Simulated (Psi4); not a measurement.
# Si2NH5F (SMILES F[SiH2]N[SiH2]) at UCCSD(T)/6-31G(d) (spherical functions)

What is the vertical doublet–quartet gap of Si2NH5F at UCCSD(T)/6-31G* (spherical functions)? 

Program for the calculation: Psi4 1.11.

4 further runs of the same task are left out: 4 set aside as unsound or not needed. Runs told in other sessions of the task aren't counted.

## (1) The structure to begin with

The species is Si2NH5F (9 atoms), meant as a doublet with charge 0. SMILES: `F[SiH2]N[SiH2]`. The shape is that of a PBE0-D4/def2-TZVP optimisation. This is one conformer, not always the lowest.

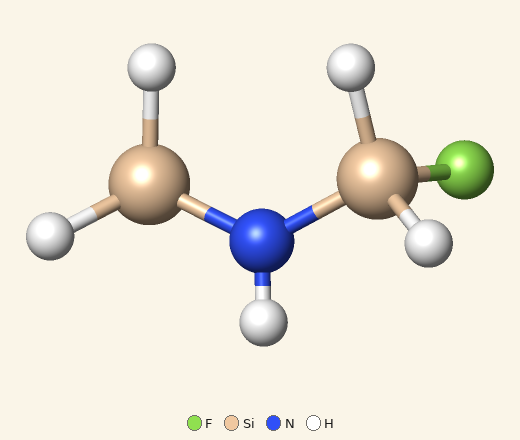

The structure, seen from a chosen angle (fluorine green, silicon light orange, nitrogen blue, hydrogen white).

## (2) The energy at UCCSD(T)/6-31G(d) (spherical functions)

fh5nsi2.xyz reads:

```xyz
9
FH5NSi2
F     -1.778200     1.208900    -1.181800
Si    -0.288000     1.123600    -0.604900
N      0.241500    -0.491400    -0.403000
Si     0.023600    -1.533600     0.967900
H      0.576300     1.799100    -1.598800
H     -0.302800     1.779800     0.718800
H      0.600400    -0.942200    -1.234500
H     -0.246300    -0.650000     2.136200
H      1.261800    -2.340700     1.182700
```

run.py reads:

```python
import numpy as np
from ase.calculators.psi4 import Psi4
from ase.io import read

mol = read('fh5nsi2.xyz')
calc = Psi4(atoms=mol, method='ccsd(t)', basis='6-31G*', memory='2200MB', num_threads=1, charge=0, multiplicity=2, label='calc', reference='uhf')
calc.psi4.set_options({'puream': True, 'e_convergence': 1e-09, 'd_convergence': 1e-08, 'scf_type': 'pk', 'num_frozen_docc': 12, 'maxiter': 100})
mol.calc = calc

print(f'energy: {mol.get_potential_energy():.6f} eV')
```

Command:

```
python run.py
```

calc.dat:

```text
=> Loading Basis Set <=

    Name: 6-31G*
    Role: ORBITAL
    Keyword: BASIS

         ---------------------------------------------------------
                                   SCF
                              UHF Reference
                        1 Threads,   2098 MiB Core
         ---------------------------------------------------------

  ==> Geometry <==

    Molecular point group: c1
    Full point group: C1

    Geometry (in Angstrom), charge = 0, multiplicity = 2:

       Center              X                  Y                   Z               Mass
    ------------   -----------------  -----------------  -----------------  -----------------
         F           -1.396324997481     1.163591486226    -1.003852239041    18.998403162730
         SI           0.093875002519     1.078291486226    -0.426952239041    27.976926534650
         N            0.623375002519    -0.536708513774    -0.225052239041    14.003074004430
[... 5 lines of this table left out ...]
         H            1.643675002519    -2.386008513774     1.360647760959     1.007825032230

  Running in c1 symmetry.

  Rotational constants: A =      0.40881  B =      0.06958  C =      0.06559 [cm^-1]
  Rotational constants: A =  12255.80937  B =   2085.99773  C =   1966.28617 [MHz]
  Nuclear repulsion =  217.045251544568430

  Charge       = 0
  Multiplicity = 2
  Electrons    = 49
  Nalpha       = 25
  Nbeta        = 24

  ==> Algorithm <==

  SCF Algorithm Type is PK.
  DIIS enabled.
  MOM disabled.
  Fractional occupation disabled.
  Guess Type is SAD.
  Energy threshold   = 1.00e-09
  Density threshold  = 1.00e-08
  Integral threshold = 1.00e-12

  ==> Primary Basis <==

  Basis Set: 6-31G*
    Blend: 6-31G*
    Number of shells: 38
    Number of basis functions: 74
    Number of Cartesian functions: 78
    Spherical Harmonics?: true
    Max angular momentum: 2

  ==> Integral Setup <==

  Using in-core PK algorithm.
   Calculation information:
      Number of atoms:                   9
      Number of AO shells:              38
      Number of primitives:            104
      Number of atomic orbitals:        78
      Number of basis functions:        74

      Integral cutoff                 1.00e-12
      Number of threads:                 1

  Performing in-core PK
  Using 7703400 doubles for integral storage.
  We computed 242813 shell quartets total.
  Whereas there are 274911 unique shell quartets.

  ==> DiskJK: Disk-Based J/K Matrices <==

    J tasked:                  Yes
    K tasked:                  Yes
    wK tasked:                  No
    Memory [MiB]:             1573
    Schwarz Cutoff:          1E-12

  Minimum eigenvalue in the overlap matrix is 1.9526531654E-02.
  Reciprocal condition number of the overlap matrix is 4.2193055090E-03.
    Using symmetric orthogonalization.

  ==> Pre-Iterations <==

  SCF Guess: Superposition of Atomic Densities via on-the-fly atomic UHF (no occupation information).

   -------------------------
    Irrep   Nso     Nmo
   -------------------------
     A         74      74
   -------------------------
    Total      74      74
   -------------------------

  ==> Iterations <==

                        Total Energy        Delta E     RMS |[F,P]|

   @UHF iter SAD:  -733.71928559495814   -7.33719e+02   0.00000e+00
   @UHF iter   1:  -734.58494024170500   -8.65655e-01   6.38707e-03 DIIS/ADIIS
   @UHF iter   2:  -734.66522322473895   -8.02830e-02   3.71385e-03 DIIS/ADIIS
   @UHF iter   3:  -734.69568600743764   -3.04628e-02   5.07824e-04 DIIS/ADIIS
   @UHF iter   4:  -734.69714485986822   -1.45885e-03   1.06418e-04 DIIS/ADIIS
   @UHF iter   5:  -734.69722501861088   -8.01587e-05   5.03397e-05 DIIS
   @UHF iter   6:  -734.69724422521858   -1.92066e-05   1.96074e-05 DIIS
   @UHF iter   7:  -734.69724834483748   -4.11962e-06   6.50154e-06 DIIS
   @UHF iter   8:  -734.69724886847951   -5.23642e-07   1.72937e-06 DIIS
   @UHF iter   9:  -734.69724890287159   -3.43921e-08   6.93803e-07 DIIS
   @UHF iter  10:  -734.69724890933321   -6.46162e-09   2.80688e-07 DIIS
   @UHF iter  11:  -734.69724891052135   -1.18814e-09   8.19394e-08 DIIS
   @UHF iter  12:  -734.69724891060173   -8.03766e-11   3.20825e-08 DIIS
   @UHF iter  13:  -734.69724891061287   -1.11413e-11   1.10901e-08 DIIS
   @UHF iter  14:  -734.69724891061480   -1.93268e-12   4.07252e-09 DIIS
  Energy and wave function converged.

  ==> Post-Iterations <==

   @Spin Contamination Metric:   3.254467795E-03
   @S^2 Expected:                7.500000000E-01
   @S^2 Observed:                7.532544678E-01
   @S   Expected:                5.000000000E-01
   @S   Observed:                5.000000000E-01

    Orbital Energies [Eh]
    ---------------------

    Alpha Occupied:

       1A    -68.816176     2A    -68.784906     3A    -26.273209
       4A    -15.554988     5A     -6.168863     6A     -6.145825
       7A     -4.276117     8A     -4.275066     9A     -4.274720
[... 4 lines of this table left out ...]
      22A     -0.494925    23A     -0.480124    24A     -0.467221
      25A     -0.315419

    Alpha Virtual:

      26A      0.129952    27A      0.161804    28A      0.187867
      29A      0.198021    30A      0.224607    31A      0.250734
      32A      0.276912    33A      0.305550    34A      0.308325
[... 12 lines of this table left out ...]
      71A      2.547998    72A      2.626141    73A      2.744817
      74A      3.220205

    Beta Occupied:

[... 14 lines left out ...]
    Final Occupation by Irrep:
[... 6 lines left out ...]
  @UHF Final Energy:  -734.69724891061480
[... 3 lines left out ...]
    Nuclear Repulsion Energy =            217.0452515445684298
    One-Electron Energy =               -1451.2067011296539931
    Two-Electron Energy =                 499.4642006744708169
    Total Energy =                       -734.6972489106148032
[... 23 lines left out ...]
 Dipole X            :         -4.3185905            4.8875406            0.5689501
 Dipole Y            :          1.3188790           -1.6512751           -0.3323962
 Dipole Z            :         -3.0198551            2.9265060           -0.0933491
[... 20 lines left out ...]
 OEINTS: Overlap, kinetic, potential, dipole, and quadrupole integrals
[... 85 lines left out ...]
	Frozen core energy     =   -848.90568442857466
[... 7 lines left out ...]
	Size of irrep 0 of <Ab|Cd> integrals:      6.003 (MW) /     48.020 (MB)
	Total:                                     6.003 (MW) /     48.020 (MB)

	Size of irrep 0 of <IA|BC> integrals:      1.529 (MW) /     12.235 (MB)
	Total:                                     1.529 (MW) /     12.235 (MB)

	Size of irrep 0 of <ia|bc> integrals:      1.500 (MW) /     12.000 (MB)
	Total:                                     1.500 (MW) /     12.000 (MB)

	Size of irrep 0 of <Ia|Bc> integrals:      1.593 (MW) /     12.740 (MB)
	Total:                                     1.593 (MW) /     12.740 (MB)

	Size of irrep 0 of <iA|bC> integrals:      1.441 (MW) /     11.525 (MB)
	Total:                                     1.441 (MW) /     11.525 (MB)

	Size of irrep 0 of tIjAb amplitudes:       0.382 (MW) /      3.058 (MB)
	Total:                                     0.382 (MW) /      3.058 (MB)

	Nuclear Rep. energy          =    217.04525154456843
	SCF energy                   =   -734.69724891061480
	One-electron energy          =   -187.99678792104882
	Two-electron (AA) energy     =     19.86450705560774
	Two-electron (BB) energy     =     17.51116383883816
	Two-electron (AB) energy     =     47.78430099999370
	Two-electron energy          =     85.15997189443959
	Reference energy             =   -734.69724891061549

	total time  =          4 seconds =       0.07 minutes
            **************************
            *                        *
            *        CCENERGY        *
            *                        *
            **************************

    Nuclear Rep. energy (wfn)     =  217.045251544568430
    SCF energy          (wfn)     = -734.697248910614803
    Reference energy    (file100) = -734.697248910615485

    Input parameters:
    -----------------
    Wave function   =     CCSD_T
    Reference wfn   =     UHF
    Brueckner       =     No
    Memory (Mbytes) =     2200.0
    Maxiter         =    100
    R_Convergence   =     1.0e-07
    E_Convergence   =     1.0e-09
    Restart         =     Yes
    DIIS            =     Yes
    AO Basis        =     NONE
    ABCD            =     NEW
    Cache Level     =     2
    Cache Type      =     LRU
    Print Level     =     1
    Num. of threads =     1
    # Amps to Print =     10
    Print MP2 Amps? =     No
    Analyze T2 Amps =     No
    Print Pair Ener =     No
    Local CC        =     No
    SCS-MP2         =     False
    SCSN-MP2        =     False
    SCS-CCSD        =     False

MP2 correlation energy -0.4772515372822452
                Solving CC Amplitude Equations
                ------------------------------
  Iter             Energy              RMS        T1Diag      D1Diag    New D1Diag    D2Diag
  ----     ---------------------    ---------   ----------  ----------  ----------   --------
     0        -0.477251537282245    0.000e+00    0.000000    0.000000    0.000000    0.000000
     1        -0.494999501637606    9.449e-02    0.013960    0.000000    0.000000    0.000000
     2        -0.509801243409304    3.035e-02    0.015588    0.000000    0.000000    0.000000
[... 16 lines of this table left out ...]
    19        -0.513672912579695    1.038e-08    0.020409    0.000000    0.000000    0.000000

    Iterations converged.

    Largest TIA Amplitudes:
              9   1         0.0147187869
              5   3         0.0135560026
             12   1         0.0128383039
              4   2         0.0121691727
              8   0         0.0120205281
              6   4        -0.0119069584
             12   4         0.0115459088
             11   2         0.0112050162
              2   7         0.0106422241
             11   1         0.0103722221

    Largest Tia Amplitudes:
             11   0        -0.0450650953
             11   2         0.0154268360
             11  13         0.0122891343
              4   3         0.0115931128
              5   3        -0.0115726765
              5   6        -0.0115493259
              7   0        -0.0114722954
              3   0        -0.0110629006
              2   8         0.0104837734
              2  14         0.0089386526

    Largest TIJAB Amplitudes:
      6   5  42  41        -0.0112272042
      6   5  37  35         0.0108669990
      5   4  37  35         0.0101148382
      6   5  36  35        -0.0095972007
      6   4  37  36         0.0088670042
      5   2  36  35         0.0084278287
     12   9  12  11        -0.0075184255
      6   2  37  36         0.0075009392
      5   4  42  41        -0.0075006476
     12   9   6   2        -0.0066195748

    Largest Tijab Amplitudes:
      5   4  38  36         0.0111407177
      6   5  38  36         0.0097050692
      6   5  37  36        -0.0089649380
      5   4  43  42        -0.0088426105
      6   5  43  42        -0.0088389110
     11   8  16   0        -0.0083035687
      5   2  38  37        -0.0076944290
      5   2  37  36         0.0073135927
      6   4  37  36         0.0072150994
      6   4  38  37         0.0071975047

    Largest TIjAb Amplitudes:
     10   9   7   8        -0.0236650894
     10  10   7   8        -0.0204380590
      5   5  35  36        -0.0203399865
      8   8   7   8        -0.0159449751
     11  11  25  26        -0.0153539636
      5   5  35  38        -0.0148655242
      5   5  41  42        -0.0143438144
      5   6  35  36        -0.0139295398
     11  11   1   2        -0.0135787291
      6   6  36  37        -0.0131843565

    SCF energy       (wfn)                    = -734.697248910614803
    Reference energy (file100)                = -734.697248910615485

    Opposite-spin MP2 correlation energy      =   -0.358495563491267
    Same-spin MP2 correlation energy          =   -0.118755973790979
    Singles MP2 correlation energy            =   -0.000000000000000
    MP2 correlation energy                    =   -0.477251537282245
      * MP2 total energy                      = -735.174500447897685

    Opposite-spin CCSD correlation energy     =   -0.404937479351898
    Same-spin CCSD correlation energy         =   -0.108735433227797
    Singles CCSD correlation energy           =    0.000000000000000
    CCSD correlation energy                   =   -0.513672912579695
      * CCSD total energy                     = -735.210921823195235

            **************************
            *                        *
            *        CCTRIPLES       *
            *                        *
            **************************

    Wave function   =    CCSD_T
    Reference wfn   =      UHF

    Nuclear Rep. energy (wfn)                =  217.045251544568430
    SCF energy          (wfn)                = -734.697248910614803
    Reference energy    (file100)            = -734.697248910615485
    CCSD energy         (file100)            =   -0.513672912579695
    Total CCSD energy   (file100)            = -735.210921823195235

    Number of ijk index combinations:
    Spin Case AAA:                                 286
    Spin Case BBB:                                 220
    Spin Case AAB:                                 936
    Spin Case ABB:                                 858
    AAA (T) energy                             =   -0.000291459565180
    BBB (T) energy                             =   -0.000271562458439
    AAB (T) energy                             =   -0.005598718534169
    ABB (T) energy                             =   -0.005129188414406
    (T) energy                                   =   -0.011290928972194
      * CCSD(T) total energy                     = -735.222212752167366
```

The script printed:

```text
energy: -20006.415445 eV
```

Wall time 1.8 min (1 thread of Intel Xeon Platinum 8259CL at 2.50GHz (Skylake/Cascade Lake), shared host); peak memory 0.41 GiB.

(Part 1 of 2 ends here.)
